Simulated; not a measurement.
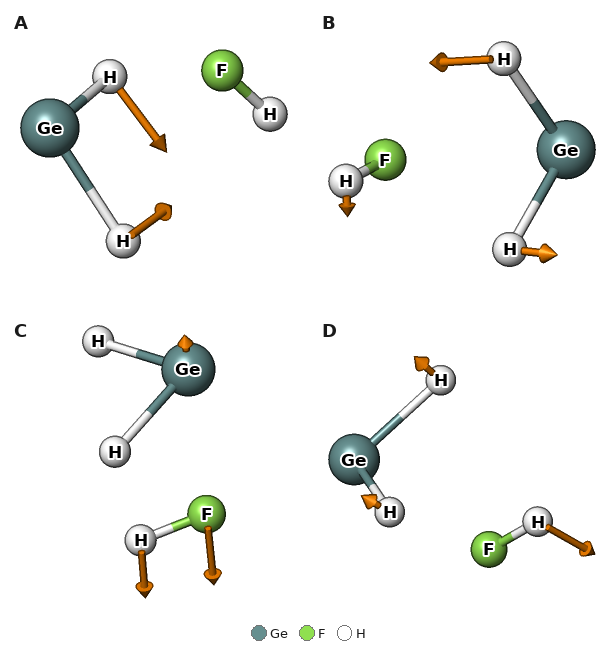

4 normal modes of one molecule or complex, as arrows. Harmonic vibrations computed with RKS PBE0-D4/def2-TZVP at a stationary point of the same level.

**Match the panels to the wavenumbers 171 cm⁻¹, 321 cm⁻¹, 504 cm⁻¹, 934 cm⁻¹.**

A: 934 cm⁻¹, H–Ge–H bending
B: 504 cm⁻¹
C: 171 cm⁻¹
D: 321 cm⁻¹

Time and hardware: the PBE0-D4/def2-TZVP vibrational analysis behind this (5 atoms in its input) took 14 s of wall time on 2 threads of Intel Xeon 6975P-C. The host was shared, and the program was a development build.
